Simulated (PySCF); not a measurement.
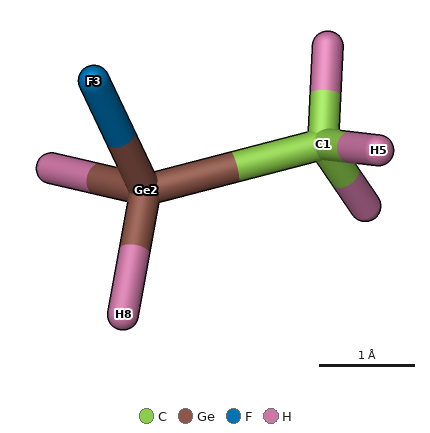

The structure as given in the input (stick view, seen at a tilt; atoms are numbered from 1 in the order of the input). Sticks mark near contacts. Bond lengths as drawn: C–Ge 1.96 Å, C–H 1.09 Å, F–Ge 1.75 Å and Ge–H 1.50 Å.

**Excited-state calculation of CH5FGe**

CH5FGe, SMILES [CH3][GeH2][F], computed with TDDFT PBE0/def2-SVPD, vertical, gas phase, core orbitals frozen in the response (PySCF 2.14.0).

The geometry comes from this level: GFN2-xTB.

Input:
```
{"job": {"kind": "uv", "xc": "PBE0", "basis": "def2-SVPD", "nstates": 6, "ntriplets": 2}, "charge": 0, "multiplicity": 1}
C      1.066448     0.089163    -0.061552
Ge    -0.870445    -0.228055    -0.007772
F     -1.562486     1.278967     0.554137
H      1.604459    -0.789816    -0.403327
H      1.423205     0.353202     0.931601
H      1.284454     0.915277    -0.734795
H     -1.565704    -0.410157    -1.329131
H     -1.370874    -1.199168     1.026275
```

The first line tells a small driver script what to run in PySCF; the rest is the geometry in Å.

Run on 1 CPU thread, shared host.

Launch command:
```bash
OMP_NUM_THREADS=1 python <driver script> task.json out
```

Output:
```
coarse grid: 30256 points
cycle   1  E = -2217.1457346173  dE = -6.160e-01  |g| = 6.890e-01  |ddm| = 3.032e+00
cycle   2  E = -2217.0142778493  dE =  1.315e-01  |g| = 1.139e+00  |ddm| = 1.387e+00
cycle   3  E = -2217.2229857101  dE = -2.087e-01  |g| = 1.203e-01  |ddm| = 8.571e-01
cycle   4  E = -2217.2253413071  dE = -2.356e-03  |g| = 2.586e-02  |ddm| = 1.299e-01
cycle   5  E = -2217.2254639665  dE = -1.227e-04  |g| = 4.239e-03  |ddm| = 2.572e-02
cycle   6  E = -2217.2254683954  dE = -4.429e-06  |g| = 1.300e-03  |ddm| = 5.923e-03
final grid: 62712 points
cycle   7  E = -2217.2254225202  dE =  7.330e-08  |g| = 1.481e-03  |ddm| = 3.059e-03
cycle   8  E = -2217.2254222548  dE =  2.655e-07  |g| = 1.816e-03  |ddm| = 2.973e-03
cycle   9  E = -2217.2254229816  dE = -7.269e-07  |g| = 1.922e-04  |ddm| = 1.681e-03
cycle  10  E = -2217.2254229873  dE = -5.702e-09  |g| = 1.772e-05  |ddm| = 1.454e-04
cycle  11  E = -2217.2254229874  dE = -5.230e-11  |g| = 5.624e-06  |ddm| = 2.030e-05
```

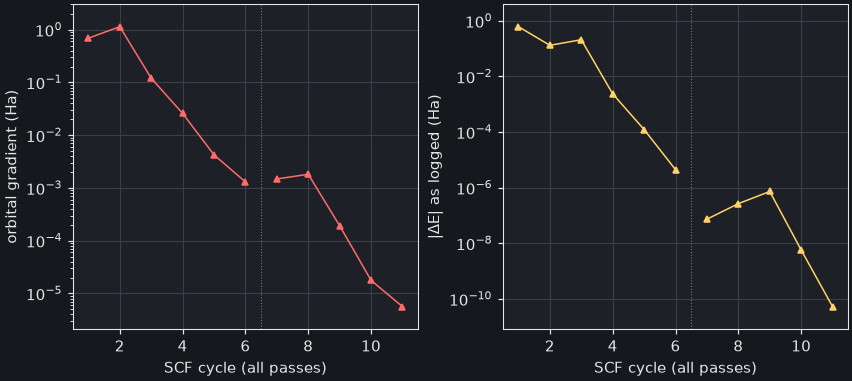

Convergence of the self-consistent field: orbital gradient and size of the energy change against the SCF cycle. The dotted line marks the change from a coarse to the final integration grid. The first 6 cycles use a coarse grid, the final grid takes over at cycle 7, and the field converges after 11 cycles in all.

```
converged SCF energy = -2217.2254229874

Static polarisability (au): isotropic 43.035, principal 39.103 40.702 49.301

Singlet excitations
state   eV       nm        f      main configurations
  1   7.7144    160.7   0.01455   H->L 0.96
  2   7.8521    157.9   0.00507   H-1->L 0.96
  3   8.4983    145.9   0.04640   H->L+1 0.98
  4   8.6883    142.7   0.03219   H-1->L+1 0.97
  5   8.9847    138.0   0.09071   H-1->L+2 0.96
  6   9.0022    137.7   0.30232   H->L+2 0.94

Triplet excitations (Tamm-Dancoff, eV): 7.2695 7.2860
```

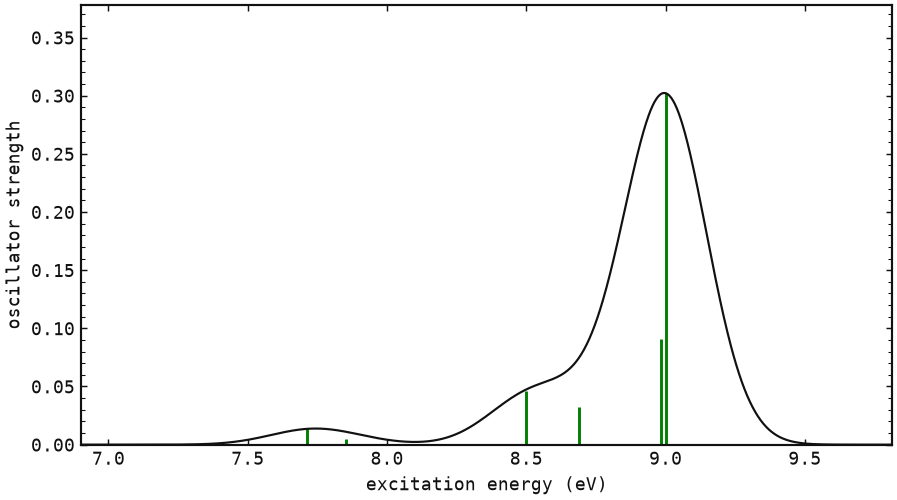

Computed excitations as sticks (degenerate states added up, dark ones marked on the axis), with a Gaussian envelope of 0.35 eV full width at half maximum, scaled to the tallest. Of the 6 states the lowest lies at 7.71 eV (f = 0.015); the strongest line is at 9.00 eV, or 138 nm (f = 0.302).

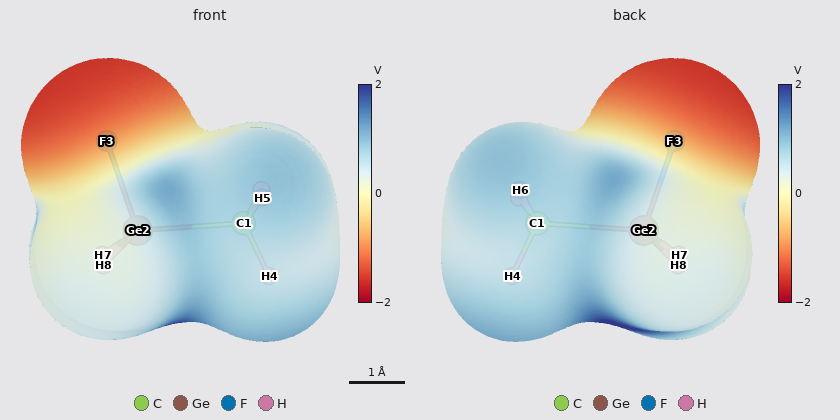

The molecular electrostatic potential painted on the density surface at 0.002 e/bohr³, seen face on and from behind; red is negative and blue positive. Its dipole moment is 2.80 D.

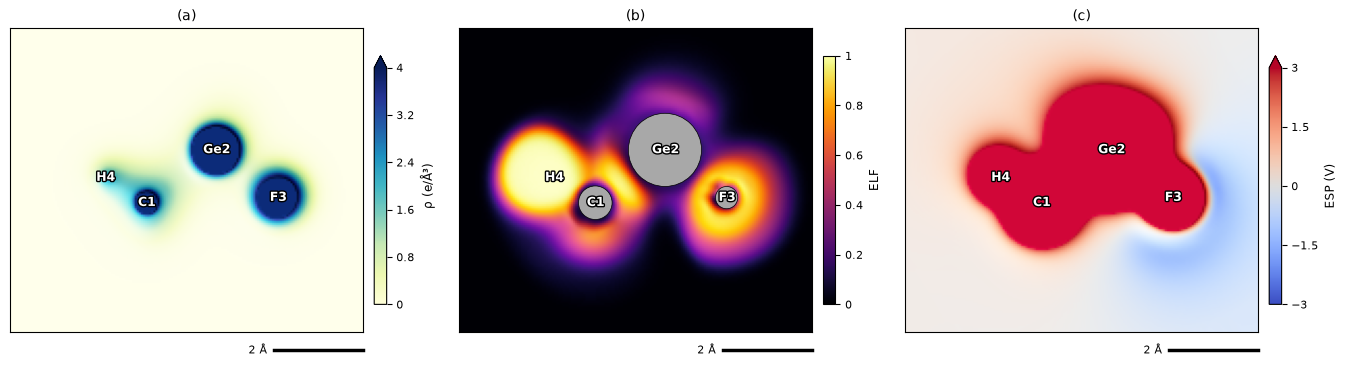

(a) total electron density; (b) electron localisation function; (c) electrostatic potential on the plane of atoms C1, Ge2 and F3. Grey discs, where drawn, cover atomic cores. Atoms in the plane: C, Ge, F and H. Ge–F (1.75 Å): ρ is about 0.88 e/Å³ halfway; the ELF peaks at about 0.80 in the valence shell of F, 0.5 Å from its nucleus, and is about 0.20 at the midpoint. C–Ge (1.96 Å): ρ is about 0.88 e/Å³ halfway; the ELF peaks at about 0.90 in the valence shell of C, 0.7 Å from its nucleus, and is about 0.75 at the midpoint.

Summary:

- outcome: converged
- total energy: −2217.225423 hartree
- HOMO: −9.19 eV
- LUMO: 0.03 eV
- dipole moment: 2.80 D
- mean polarisability: 43.04 a.u.
- lowest singlet excitation: 7.71 eV
- wall time: 8.8 s
- peak memory: 0.52 GiB

Notes:

Spin–orbit coupling is left out, which matters for the heavy atoms.

Hardware: one thread of Arm Neoverse V1. The machine was shared with other jobs.
